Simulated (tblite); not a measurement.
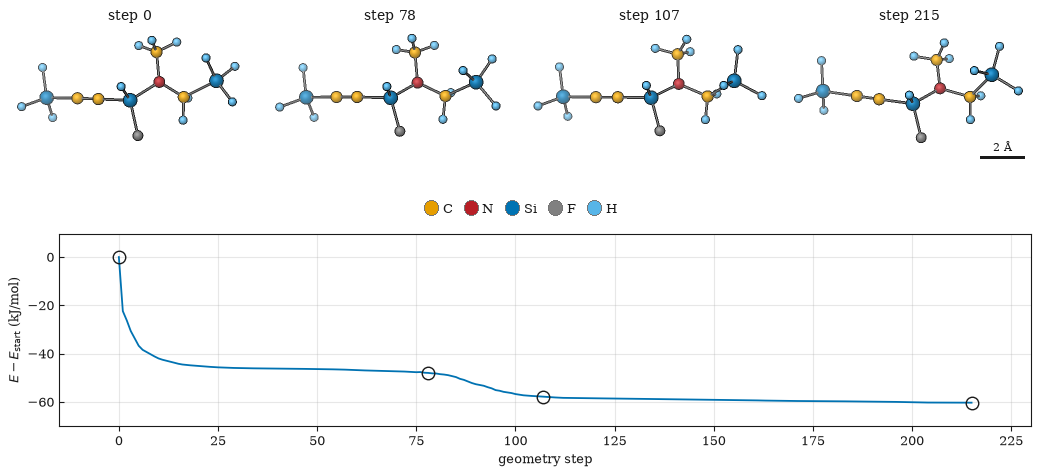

Frames of a relaxation of C4H12FNSi3, marked on the history of the run. The picture is a ball-and-stick view, seen from a free direction.

Theory: GFN2-xTB geometry optimisation, gas phase in tblite. 

Q: Describe the path.

A: After 215 geometry steps the energy has fallen by 60.3 kJ/mol. The largest move after the best rigid fit is that of an H atom, 1.57 Å. By element the largest moves are H 1.57 Å, C 0.81 Å, Si 0.71 Å, N 0.51 Å, F 0.44 Å. Some distances before and after: F–Si 1.701 → 1.614 Å, C–N 1.390 → 1.451 Å, C–H 1.128 → 1.091 Å, C–Si 1.880 → 1.914 Å. Bond angles that change, for instance: N–C–H 116.9° → 107.9°, N–Si–H 110.3° → 119.2°, N–C–Si 108.5° → 115.8°. Among other motions, groups turn about C–Si by about 35°. From step 0 to 78: an H atom moves most (0.82 Å), energy −48.0 kJ/mol. From step 78 to 107: an H atom moves most (1.05 Å), energy −9.83 kJ/mol. From step 107 to 215: an H atom moves most (0.76 Å), energy −2.49 kJ/mol.

```
step  E − E(0), kJ/mol
   0              0.00
   1            -22.39
   2            -26.24
   3            -30.63
   4            -33.66
   5            -36.73
   6            -38.41
   7            -39.33
   8            -40.26
   9            -41.15
  10            -41.97
  21            -45.19
  32            -46.02
  42            -46.20
  53            -46.46
  64            -47.04
  75            -47.67
  86            -50.41
  96            -55.35
 107            -57.80
 118            -58.45
 129            -58.66
 139            -58.86
 150            -59.07
 161            -59.35
 172            -59.61
 183            -59.74
 193            -59.92
 204            -60.24
 215            -60.29
```

Time and hardware: the GFN2-xTB geometry optimisation behind this (21 atoms in its input) took 4 s (wall time) on one thread of Arm Neoverse N1, with a peak memory of 0.18 GiB. The host was shared with other jobs.
